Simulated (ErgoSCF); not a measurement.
**[GeH3]− (SMILES [H][Ge-]([H])[H]) at HF/pcseg-1**

What is the vertical ionisation energy of [GeH3]− at HF/pcseg-1? 

Program for the calculation: ErgoSCF 3.8.

4 further runs of the same task are left out: 4 set aside as unsound or not needed.

## Step 1: The structure to begin with

[GeH3]−: 4 atoms, total charge -1, spin state singlet. As SMILES, `[H][Ge-]([H])[H]`. The shape comes from GFN2-xTB, which is rough for such elements, and wasn't checked as a minimum.

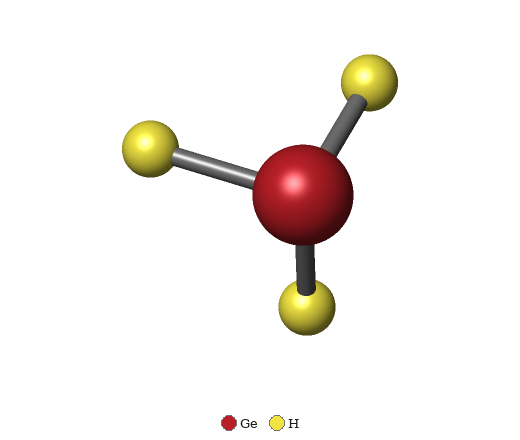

The structure, seen from a chosen angle (germanium red, hydrogen yellow).

## Step 2: The energy at HF/pcseg-1

Input file molecule.xyz:

```xyz
4
GeH3
Ge    -0.007520     0.005800     0.768010
H      1.421950    -0.031460    -0.244430
H     -0.677460     1.249470    -0.271720
H     -0.736970    -1.223820    -0.251850
```

The basis set pcseg-1 is read from a file made from the Basis Set Exchange's data (not shown).

Launch:

```console
ergo -m molecule.xyz -e 'set_nthreads(1)' -e 'scf.max_number_of_iterations = 100' -e 'tmpdir = "."' -e 'scf.use_diagonalization = 1' -e 'charge = -1' -e 'basis = "pcseg-1"' -e 'scf.output_mulliken_pop = 1' -e 'run "HF"'
```

The log of the run:

```text
INMA ERGO version 3.8
INMA  max_number_of_iterations := 100
INMA  use_diagonalization := 1
INMA  charge := -1
INMA  basis := pcseg-1
INMA Basis really set to pcseg-1
INMA  output_mulliken_pop := 1
INMA running HF
INMA Running HF
INSC SCF_general constructor, number of basis functions: 42
INSC Min internuclear distance:      3.31096 a.u.  =      1.75209 Angstrom
INSC Max internuclear distance:      4.67534 a.u.  =      2.47409 Angstrom
INSC Euclidean norm of overlap matrix =          3.70015858924  (acc 1.49e-08)
INSC Euclidean norm of invCholFactor after truncation =          7.37228449330
INSC Beginning of SCF cycle 1
INSC nuclearEnergy, energy_2el, energy = 29.605012, 331.484611, -1221.676036
INSC Energy   1 =      -1221.67603623988
INSC maxabs FDS-SDF is      112
INDE E_HOMO =         -3.86607051421
INDE E_LUMO =         -1.11387384530
INSC Beginning of SCF cycle 2
INSC nuclearEnergy, energy_2el, energy = 29.605012, 926.409221, -2070.548845
INSC Energy   2 =      -2070.54884499304
INSC maxabs FDS-SDF is    0.402
INSC using DIIS to get combined Fock matrix, number of iters used for DIIS:  2
INDE E_HOMO =          0.57855243718
INDE E_LUMO =          0.60907000358
INSC Beginning of SCF cycle 3
INSC nuclearEnergy, energy_2el, energy = 29.605012, 690.326490, -2056.047817
INSC Energy   3 =      -2056.04781713845  ( diff     14.501027854591484 )
INSC maxabs FDS-SDF is     3.86
INSC restarting DIIS because energy did not improve.
INSC mixing best Fock matrix so far with next one, stepLength =   0.400000
INDE E_HOMO =         -1.91688632968
INDE E_LUMO =         -0.17881892345
INSC Beginning of SCF cycle 4
INSC nuclearEnergy, energy_2el, energy = 29.605012, 925.328373, -2071.008163
INSC Energy   4 =      -2071.00816286312  ( diff     -0.459317870085215 )
INSC maxabs FDS-SDF is    0.399
INSC mixing best Fock matrix so far with next one, stepLength =   0.400000
INSC increased steplength by factor 1.1, stepLength =   0.440000
INDE E_HOMO =         -0.75147878440
INDE E_LUMO =          0.17678374366
INSC Beginning of SCF cycle 5
INSC nuclearEnergy, energy_2el, energy = 29.605012, 921.292709, -2072.000879
INSC Energy   5 =      -2072.00087906068  ( diff     -0.992716197559275 )
INSC maxabs FDS-SDF is    0.495
INSC mixing best Fock matrix so far with next one, stepLength =   0.440000
INSC increased steplength by factor 1.1, stepLength =   0.484000
INDE E_HOMO =         -0.06843159722
INDE E_LUMO =          0.26336726084
INSC Beginning of SCF cycle 6
INSC nuclearEnergy, energy_2el, energy = 29.605012, 900.631014, -2074.768956
INSC Energy   6 =      -2074.76895558110  ( diff     -2.768076520419527 )
INSC maxabs FDS-SDF is    0.488
INSC mixing best Fock matrix so far with next one, stepLength =   0.484000
INSC increased steplength by factor 1.1, stepLength =   0.532400
INDE E_HOMO =          0.11525417467
INDE E_LUMO =          0.34839907766
INSC Beginning of SCF cycle 7
INSC nuclearEnergy, energy_2el, energy = 29.605012, 871.055149, -2076.528874
INSC Energy   7 =      -2076.52887398147  ( diff     -1.759918400370225 )
INSC maxabs FDS-SDF is    0.227
INSC mixing best Fock matrix so far with next one, stepLength =   0.532400
INSC increased steplength by factor 1.1, stepLength =   0.585640
INDE E_HOMO =          0.04156674540
INDE E_LUMO =          0.36437380310
INSC Beginning of SCF cycle 8
INSC nuclearEnergy, energy_2el, energy = 29.605012, 862.717192, -2076.735713
INSC Energy   8 =      -2076.73571332982  ( diff     -0.206839348349604 )
INSC maxabs FDS-SDF is    0.112
INSC using DIIS to get combined Fock matrix, number of iters used for DIIS:  1
INDE E_HOMO =         -0.07799141562
INDE E_LUMO =          0.33530475590
INSC Beginning of SCF cycle 9
INSC nuclearEnergy, energy_2el, energy = 29.605012, 856.647559, -2076.788066
INSC Energy   9 =      -2076.78806625990  ( diff     -0.052352930076268 )
INSC maxabs FDS-SDF is   0.0184
INSC using DIIS to get combined Fock matrix, number of iters used for DIIS:  2
INDE E_HOMO =         -0.09858790489
INDE E_LUMO =          0.32736817893
INSC Beginning of SCF cycle 10
INSC nuclearEnergy, energy_2el, energy = 29.605012, 857.905274, -2076.791049
INSC Energy  10 =      -2076.79104917443  ( diff     -0.002982914530548 )
INSC maxabs FDS-SDF is  0.00526
INSC using DIIS to get combined Fock matrix, number of iters used for DIIS:  3
INDE E_HOMO =         -0.09100247841
INDE E_LUMO =          0.33511497056
INSC Beginning of SCF cycle 11
INSC nuclearEnergy, energy_2el, energy = 29.605012, 857.673053, -2076.791475
INSC Energy  11 =      -2076.79147497266  ( diff     -0.000425798230026 )
INSC maxabs FDS-SDF is  0.00176
INSC using DIIS to get combined Fock matrix, number of iters used for DIIS:  4
INDE E_HOMO =         -0.09237904380
INDE E_LUMO =          0.33474197370
INSC Beginning of SCF cycle 12
INSC nuclearEnergy, energy_2el, energy = 29.605012, 857.695972, -2076.791520
INSC Energy  12 =      -2076.79151986870  ( diff     -0.000044896037252 )
INSC maxabs FDS-SDF is 0.000405
INSC using DIIS to get combined Fock matrix, number of iters used for DIIS:  5
INDE E_HOMO =         -0.09242982481
INDE E_LUMO =          0.33472328077
INSC Beginning of SCF cycle 13
INSC nuclearEnergy, energy_2el, energy = 29.605012, 857.694091, -2076.791523
INSC Energy  13 =      -2076.79152285138  ( diff     -0.000002982683327 )
INSC maxabs FDS-SDF is 5.39e-05
INSC using DIIS to get combined Fock matrix, number of iters used for DIIS:  6
INDE E_HOMO =         -0.09244817802
INDE E_LUMO =          0.33472033710
INSC Beginning of SCF cycle 14
INSC nuclearEnergy, energy_2el, energy = 29.605012, 857.694121, -2076.791523
INSC Energy  14 =      -2076.79152289113  ( diff     -0.000000039747647 )
INSC maxabs FDS-SDF is 6.57e-06
INSC using DIIS to get combined Fock matrix, number of iters used for DIIS:  7
INDE E_HOMO =         -0.09244645000
INDE E_LUMO =          0.33472109007
INSC Beginning of SCF cycle 15
INSC nuclearEnergy, energy_2el, energy = 29.605012, 857.694114, -2076.791523
INSC Energy  15 =      -2076.79152289152  ( diff     -0.000000000392902 )
INSC maxabs FDS-SDF is  8.5e-07
INSC using DIIS to get combined Fock matrix, number of iters used for DIIS:  8
INDE E_HOMO =         -0.09244575148
INDE E_LUMO =          0.33472140622
INSC Beginning of SCF cycle 16
INSC nuclearEnergy, energy_2el, energy = 29.605012, 857.694115, -2076.791523
INSC Energy  16 =      -2076.79152289153  ( diff     -0.000000000009095 )
INSC maxabs FDS-SDF is 2.28e-07
INSC using DIIS to get combined Fock matrix, number of iters used for DIIS:  9
INDE E_HOMO =         -0.09244572037
INDE E_LUMO =          0.33472144291
INSC Beginning of SCF cycle 17
INSC nuclearEnergy, energy_2el, energy = 29.605012, 857.694114, -2076.791523
INSC Energy  17 =      -2076.79152289153  ( diff     -0.000000000001364 )
INSC maxabs FDS-SDF is 1.73e-08
RESC CONVERGED after  17 iterations.
RESC FINAL ENERGY:      -2076.79152289153
TISC Main SCF loop took     20.49 usr cpu s       0.04 sys cpu s      21.50 wall s
INSC SCF: dipole_moment_x [atomic units] =       0.00818150
INSC SCF: dipole_moment_y [atomic units] =      -0.00234749
INSC SCF: dipole_moment_z [atomic units] =      -0.55282728
INSC Sum of Mulliken charges (electrons):      36.0000000
INSC Mulliken charge of atom 0 =      -0.2784870
INSC Mulliken charge of atom 1 =      -0.2394348
INSC Mulliken charge of atom 2 =      -0.2404866
INSC Mulliken charge of atom 3 =      -0.2415917
INSC Sum of Mulliken atomic charges:      -1.0000000
```

It took 23 s on 1 thread of Intel Xeon at 2.50GHz (Skylake/Cascade Lake), shared host; peak memory 0.29 GiB.

## Step 3: Doublet neutral GeH3, same level

molecule.xyz is that of step 2.

The basis set pcseg-1 is read from a file made from the Basis Set Exchange's data (not shown).

Launch:

```console
ergo -m molecule.xyz -e 'set_nthreads("env")' -e 'basis = "pcseg-1"' -e 'tmpdir = "."' -e 'scf.use_diagonalization = 1' -e 'scf.output_mulliken_pop = 1' -e 'spin_polarization = 1' -e 'scf.max_number_of_iterations = 100' -e 'run "HF"'
```

The log of the run:

```text
INMA ERGO version 3.8
INMA  basis := pcseg-1
INMA Basis really set to pcseg-1
INMA  use_diagonalization := 1
INMA  output_mulliken_pop := 1
INMA  spin_polarization := 1
INMA  max_number_of_iterations := 100
INMA running HF
INMA Running HF
INSC SCF_general constructor, number of basis functions: 42
INSC Min internuclear distance:      3.31096 a.u.  =      1.75209 Angstrom
INSC Max internuclear distance:      4.67534 a.u.  =      2.47409 Angstrom
INSC Euclidean norm of overlap matrix =          3.70015858924  (acc 1.49e-08)
INSC Euclidean norm of invCholFactor after truncation =          7.37228449330
INSC Beginning of SCF cycle 1
INSC nuclearEnergy, energy_2el, energy = 29.605012, 313.306481, -1195.888453
INSC Energy   1 =      -1195.88845326615
INSC maxabs FDS-SDF (alpha) is     55.9
INSC maxabs FDS-SDF (beta ) is     52.7
INDE E_HOMO =         -4.29409083490
INDE E_LUMO =         -1.43572668684
INDE E_HOMO =         -4.31521858222
INDE E_LUMO =         -4.26486058676
INSC <S2>_exact =   0.750, <S2> =          0.75001937510
INSC Beginning of SCF cycle 2
INSC nuclearEnergy, energy_2el, energy = 29.605012, 906.751313, -2071.542102
INSC Energy   2 =      -2071.54210243707
INSC maxabs FDS-SDF (alpha) is    0.215
INSC maxabs FDS-SDF (beta ) is    0.468
INSC using DIIS to get combined Fock matrix, number of iters used for DIIS:  2
INDE E_HOMO =          0.08839485079
INDE E_LUMO =          0.27639471017
INDE E_HOMO =          0.03477971234
INDE E_LUMO =          0.15568091783
INSC <S2>_exact =   0.750, <S2> =          0.76632895254
INSC Beginning of SCF cycle 3
INSC nuclearEnergy, energy_2el, energy = 29.605012, 807.138928, -2074.518118
INSC Energy   3 =      -2074.51811821904  ( diff     -2.976015781970546 )
INSC maxabs FDS-SDF (alpha) is    0.499
INSC maxabs FDS-SDF (beta ) is    0.471
INSC using DIIS to get combined Fock matrix, number of iters used for DIIS:  3
INDE E_HOMO =         -0.07918458700
INDE E_LUMO =          0.07804755054
INDE E_HOMO =         -0.23143362600
INDE E_LUMO =         -0.00334665442
INSC <S2>_exact =   0.750, <S2> =          0.79027828287
INSC Beginning of SCF cycle 4
INSC nuclearEnergy, energy_2el, energy = 29.605012, 837.054037, -2076.384496
INSC Energy   4 =      -2076.38449599948  ( diff     -1.866377780437233 )
INSC maxabs FDS-SDF (alpha) is    0.115
INSC maxabs FDS-SDF (beta ) is   0.0807
INSC using DIIS to get combined Fock matrix, number of iters used for DIIS:  4
INDE E_HOMO =         -0.31400635132
INDE E_LUMO =          0.08483403860
INDE E_HOMO =         -0.34824901333
INDE E_LUMO =         -0.06879943558
INSC <S2>_exact =   0.750, <S2> =          0.76108086778
INSC Beginning of SCF cycle 5
INSC nuclearEnergy, energy_2el, energy = 29.605012, 845.514293, -2076.696052
INSC Energy   5 =      -2076.69605201870  ( diff     -0.311556019223190 )
INSC maxabs FDS-SDF (alpha) is   0.0399
INSC maxabs FDS-SDF (beta ) is   0.0213
INSC using DIIS to get combined Fock matrix, number of iters used for DIIS:  5
INDE E_HOMO =         -0.40495691710
INDE E_LUMO =          0.09388914870
INDE E_HOMO =         -0.41278230758
INDE E_LUMO =         -0.04890124580
INSC <S2>_exact =   0.750, <S2> =          0.75320501007
INSC Beginning of SCF cycle 6
INSC nuclearEnergy, energy_2el, energy = 29.605012, 848.258443, -2076.726472
INSC Energy   6 =      -2076.72647188271  ( diff     -0.030419864012856 )
INSC maxabs FDS-SDF (alpha) is  0.00907
INSC maxabs FDS-SDF (beta ) is   0.0081
INSC using DIIS to get combined Fock matrix, number of iters used for DIIS:  6
INDE E_HOMO =         -0.39718062341
INDE E_LUMO =          0.09811729719
INDE E_HOMO =         -0.40155942538
INDE E_LUMO =         -0.04081911373
INSC <S2>_exact =   0.750, <S2> =          0.75452210111
INSC Beginning of SCF cycle 7
INSC nuclearEnergy, energy_2el, energy = 29.605012, 848.170107, -2076.728139
INSC Energy   7 =      -2076.72813870198  ( diff     -0.001666819263846 )
INSC maxabs FDS-SDF (alpha) is  0.00262
INSC maxabs FDS-SDF (beta ) is   0.0033
INSC using DIIS to get combined Fock matrix, number of iters used for DIIS:  7
INDE E_HOMO =         -0.40012657981
INDE E_LUMO =          0.09938590873
INDE E_HOMO =         -0.40243399962
INDE E_LUMO =         -0.03631842837
INSC <S2>_exact =   0.750, <S2> =          0.75581671655
INSC Beginning of SCF cycle 8
INSC nuclearEnergy, energy_2el, energy = 29.605012, 848.063294, -2076.728348
INSC Energy   8 =      -2076.72834822817  ( diff     -0.000209526193885 )
INSC maxabs FDS-SDF (alpha) is 0.000853
INSC maxabs FDS-SDF (beta ) is 0.000716
INSC using DIIS to get combined Fock matrix, number of iters used for DIIS:  8
INDE E_HOMO =         -0.40078226327
INDE E_LUMO =          0.09948098453
INDE E_HOMO =         -0.40184143886
INDE E_LUMO =         -0.03611944677
INSC <S2>_exact =   0.750, <S2> =          0.75654435818
INSC Beginning of SCF cycle 9
INSC nuclearEnergy, energy_2el, energy = 29.605012, 848.056598, -2076.728379
INSC Energy   9 =      -2076.72837897884  ( diff     -0.000030750669339 )
INSC maxabs FDS-SDF (alpha) is 0.000464
INSC maxabs FDS-SDF (beta ) is  0.00057
INSC using DIIS to get combined Fock matrix, number of iters used for DIIS:  9
INDE E_HOMO =         -0.40067606327
INDE E_LUMO =          0.09941015355
INDE E_HOMO =         -0.40104976164
INDE E_LUMO =         -0.03638612691
INSC <S2>_exact =   0.750, <S2> =          0.75800747292
INSC Beginning of SCF cycle 10
INSC nuclearEnergy, energy_2el, energy = 29.605012, 848.067388, -2076.728408
INSC Energy  10 =      -2076.72840750736  ( diff     -0.000028528519124 )
INSC maxabs FDS-SDF (alpha) is 0.000268
INSC maxabs FDS-SDF (beta ) is  0.00024
INSC using DIIS to get combined Fock matrix, number of iters used for DIIS: 10
INDE E_HOMO =         -0.40085104096
INDE E_LUMO =          0.09961583763
INDE E_HOMO =         -0.40047244118
INDE E_LUMO =         -0.03627812969
INSC <S2>_exact =   0.750, <S2> =          0.75938607204
INSC Beginning of SCF cycle 11
INSC nuclearEnergy, energy_2el, energy = 29.605012, 848.067244, -2076.728415
INSC Energy  11 =      -2076.72841521986  ( diff     -0.000007712504157 )
INSC maxabs FDS-SDF (alpha) is 2.55e-05
INSC maxabs FDS-SDF (beta ) is 5.95e-05
INSC using DIIS to get combined Fock matrix, number of iters used for DIIS: 10
INDE E_HOMO =         -0.40087825838
INDE E_LUMO =          0.09957274842
INDE E_HOMO =         -0.40041455185
INDE E_LUMO =         -0.03635512230
INSC <S2>_exact =   0.750, <S2> =          0.75951015295
INSC Beginning of SCF cycle 12
INSC nuclearEnergy, energy_2el, energy = 29.605012, 848.069261, -2076.728415
INSC Energy  12 =      -2076.72841532968  ( diff     -0.000000109820576 )
INSC maxabs FDS-SDF (alpha) is 1.45e-05
INSC maxabs FDS-SDF (beta ) is 1.38e-05
INSC using DIIS to get combined Fock matrix, number of iters used for DIIS: 10
INDE E_HOMO =         -0.40087330895
INDE E_LUMO =          0.09957851135
INDE E_HOMO =         -0.40041565565
INDE E_LUMO =         -0.03636361738
INSC <S2>_exact =   0.750, <S2> =          0.75952285803
INSC Beginning of SCF cycle 13
INSC nuclearEnergy, energy_2el, energy = 29.605012, 848.069430, -2076.728415
INSC Energy  13 =      -2076.72841533732  ( diff     -0.000000007638391 )
INSC maxabs FDS-SDF (alpha) is  4.9e-06
INSC maxabs FDS-SDF (beta ) is 5.31e-06
INSC using DIIS to get combined Fock matrix, number of iters used for DIIS: 10
INDE E_HOMO =         -0.40088103055
INDE E_LUMO =          0.09957847325
INDE E_HOMO =         -0.40042070268
INDE E_LUMO =         -0.03636302228
INSC <S2>_exact =   0.750, <S2> =          0.75952024691
INSC Beginning of SCF cycle 14
INSC nuclearEnergy, energy_2el, energy = 29.605012, 848.069435, -2076.728415
INSC Energy  14 =      -2076.72841533872  ( diff     -0.000000001396529 )
INSC maxabs FDS-SDF (alpha) is 3.65e-06
INSC maxabs FDS-SDF (beta ) is  3.6e-06
INSC using DIIS to get combined Fock matrix, number of iters used for DIIS: 10
INDE E_HOMO =         -0.40087699713
INDE E_LUMO =          0.09958091939
INDE E_HOMO =         -0.40042096841
INDE E_LUMO =         -0.03636401832
INSC <S2>_exact =   0.750, <S2> =          0.75952259095
INSC Beginning of SCF cycle 15
INSC nuclearEnergy, energy_2el, energy = 29.605012, 848.069465, -2076.728415
INSC Energy  15 =      -2076.72841533984  ( diff     -0.000000001124590 )
INSC maxabs FDS-SDF (alpha) is 2.15e-06
INSC maxabs FDS-SDF (beta ) is 2.65e-06
INSC using DIIS to get combined Fock matrix, number of iters used for DIIS: 10
INDE E_HOMO =         -0.40087890973
INDE E_LUMO =          0.09958189276
INDE E_HOMO =         -0.40042605665
INDE E_LUMO =         -0.03636353860
INSC <S2>_exact =   0.750, <S2> =          0.75952135229
INSC Beginning of SCF cycle 16
INSC nuclearEnergy, energy_2el, energy = 29.605012, 848.069446, -2076.728415
INSC Energy  16 =      -2076.72841534051  ( diff     -0.000000000668479 )
INSC maxabs FDS-SDF (alpha) is 5.07e-07
INSC maxabs FDS-SDF (beta ) is 5.78e-07
INSC using DIIS to get combined Fock matrix, number of iters used for DIIS: 10
INDE E_HOMO =         -0.40087925475
INDE E_LUMO =          0.09958208856
INDE E_HOMO =         -0.40042711343
INDE E_LUMO =         -0.03636317589
INSC <S2>_exact =   0.750, <S2> =          0.75952129276
INSC Beginning of SCF cycle 17
INSC nuclearEnergy, energy_2el, energy = 29.605012, 848.069442, -2076.728415
INSC Energy  17 =      -2076.72841534054  ( diff     -0.000000000029104 )
INSC maxabs FDS-SDF (alpha) is 7.36e-08
INSC maxabs FDS-SDF (beta ) is 7.85e-08
RESC CONVERGED after  17 iterations.
RESC FINAL ENERGY:      -2076.72841534054
RESC FINAL <S2> =          0.75952129276
TISC Main SCF loop took     31.15 usr cpu s       0.08 sys cpu s      33.59 wall s
INSC SCF: dipole_moment_x [atomic units] =      -0.00607620
INSC SCF: dipole_moment_y [atomic units] =       0.00517296
INSC SCF: dipole_moment_z [atomic units] =       0.64215245
INSC Sum of Mulliken charges (electrons):      35.0000000
INSC Mulliken charge of atom 0 =      -0.0037129
INSC Mulliken charge of atom 1 =       0.0011475
INSC Mulliken charge of atom 2 =       0.0012788
INSC Mulliken charge of atom 3 =       0.0012866
INSC Sum of Mulliken atomic charges:      -0.0000000
INSC Mulliken spin density of atom 0 =       0.6700203
INSC Mulliken spin density of atom 1 =       0.1070561
INSC Mulliken spin density of atom 2 =       0.1100923
INSC Mulliken spin density of atom 3 =       0.1128313
INSC Sum of Mulliken atomic spin densities:       1.0000000
```

It took 35 s on 1 thread of Intel Xeon at 2.50GHz (Skylake/Cascade Lake), shared host; peak memory 0.29 GiB.

## Step 4: Results

At HF/pcseg-1:

```
                                           quantity           value
                      singlet [GeH3]−: total energy  -2076.79152 Eh
                 doublet neutral GeH3: total energy  -2076.72842 Eh
                doublet neutral GeH3: dipole moment          1.63 D
                         doublet neutral GeH3: ⟨S²⟩           0.760
vertical detachment energy (to the doublet neutral)        1.717 eV
```

**Reading.** The vertical ionisation energy comes to 1.72 eV (166 kJ/mol).
